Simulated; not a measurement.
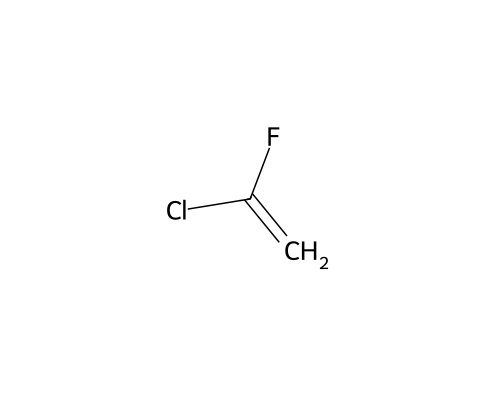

Figure made from data computed with an electronic-structure code.

A structural formula.

**Give its SMILES.**

C=C(F)Cl

**What is the molecular formula?**

C2H2ClF.

**An optimisation with PBE-D4/def2-SVP gave a structure of which point group?**

Cs.

Timing: the run behind this (6 atoms in its input) took 9 s (wall time) on 2 threads (processor not recorded). The program was a development build.
